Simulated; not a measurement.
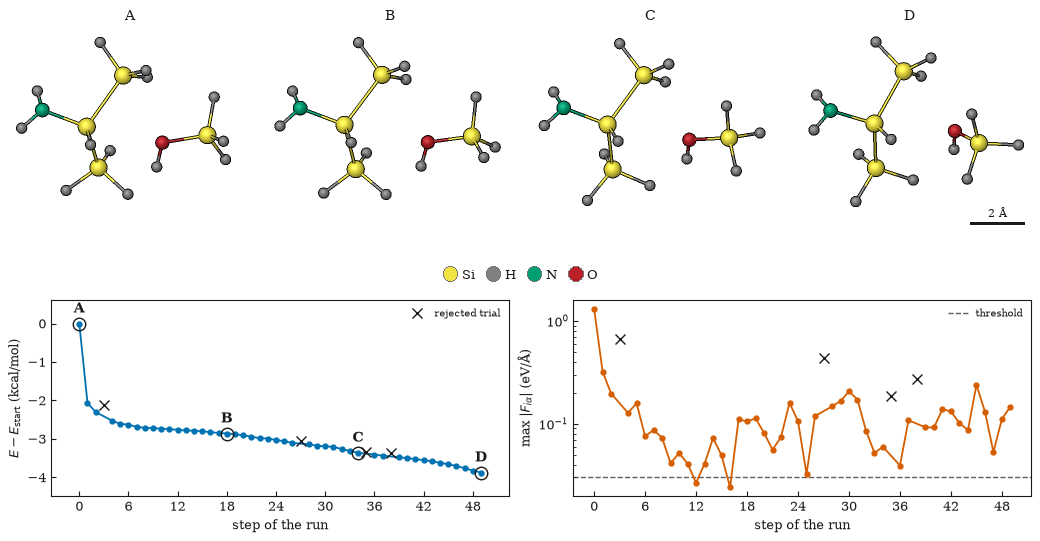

Frames of a relaxation of Si4NH13O, marked on the history of the run. A ball-and-stick model, seen at a tilt.

The run was meant to prepare an end point of a later path (reaction) calculation, from a guessed geometry; whether the relaxed structure still is that end point isn't judged here.

All numbers below come from RKS PBE-D4/6-31G*.

Input
```yaml
crystal:
  periodic: [false, false, false]
  atoms:
    - { symbol: Si, position_ang: [-0.1011, 0.323271, 0.006827] }
    - { symbol: Si, position_ang: [-0.207746, 0.260013, 2.265624] }
    - { symbol: H, position_ang: [-1.563475, -0.135493, 2.782208] }
    - { symbol: H, position_ang: [0.765884, -0.711211, 2.912154] }
    - { symbol: H, position_ang: [0.126505, 1.594686, 2.876758] }
    - { symbol: H, position_ang: [1.334582, 0.151248, -0.405282] }
    - { symbol: "N", position_ang: [-0.639476, 1.874428, -0.653301] }
    - { symbol: H, position_ang: [-1.649362, 2.021784, -0.703233] }
    - { symbol: H, position_ang: [-0.187232, 2.725922, -0.31218] }
    - { symbol: Si, position_ang: [-1.505171, -1.266109, -0.995593] }
    - { symbol: H, position_ang: [-2.306165, -2.027127, 0.021456] }
    - { symbol: H, position_ang: [-2.499691, -0.580197, -1.901387] }
    - { symbol: H, position_ang: [-0.727296, -2.24425, -1.825567] }
    - { symbol: O, position_ang: [0.59815, -2.393217, 0.703026] }
    - { symbol: Si, position_ang: [0.458896, -4.086516, 0.782781] }
    - { symbol: H, position_ang: [1.615049, -4.768249, 0.111832] }
    - { symbol: H, position_ang: [0.391638, -4.529526, 2.218785] }
    - { symbol: H, position_ang: [-0.802174, -4.49875, 0.092597] }
    - { symbol: H, position_ang: [0.954483, -2.024807, 1.553895] }
basis:
  gaussian: { orbitals: "6-31G*" }
hamiltonian:
  xc: pbe
  dispersion: d4
relax:
  f_tol: 0.03
  max_steps: 50
```

Run as
```bash
dft run input.yaml --threads 4 --pin off --max-ram 5120MiB --backend cpu --events-out ev --progress --plain --runs-dir out
```

Q: What happens along the run?

A: The relaxation stopped without meeting its thresholds, so the last structure isn't shown to be converged. It used up its limit of 50 steps. Over 45 accepted moves (49 points after the start) the energy falls by 3.87 kcal/mol. Largest force component: 1.3 eV/Å at the start, 0.15 eV/Å at the end. The line search rejected the trial steps at points 3, 27, 35, 38 of the run, counted from 0. The forces were under the threshold at step 12 (counted from 0), but the run went on from there. H18 moves most after the best rigid fit: 2.24 Å. Largest moves by element: H 2.24 Å, O 1.01 Å, Si 0.72 Å, N 0.59 Å. Among the contacts that change: Si1–Si2 2.262 → 2.369 Å, O14–H19 0.993 → 0.981 Å, Si15–H16 1.501 → 1.512 Å, O14–Si15 1.701 → 1.693 Å. Bond angles that change, for instance: O14–Si15–H18 108.8° → 104.9°, Si15–O14–H19 111.0° → 114.4°, Si1–Si2–H3 113.1° → 110.6°. Among other motions, groups turn about O14–Si15 by about 50°, Si1–Si2 by about 25°. From step 0 to 18: H18 moves most (0.82 Å), energy −2.86 kcal/mol. From step 18 to 34: H18 moves most (1.03 Å), energy −0.50 kcal/mol. From step 34 to 49: H16 moves most (1.08 Å), energy −0.51 kcal/mol.

The PBE-D4/6-31G* relaxation behind this (19 atoms in its input) lasted 3.9 min of wall time on 4 threads of Intel Xeon at 2.5 GHz (Skylake/Cascade Lake), with a peak memory of 0.23 GiB. The host was shared with other jobs. The program was a development build.
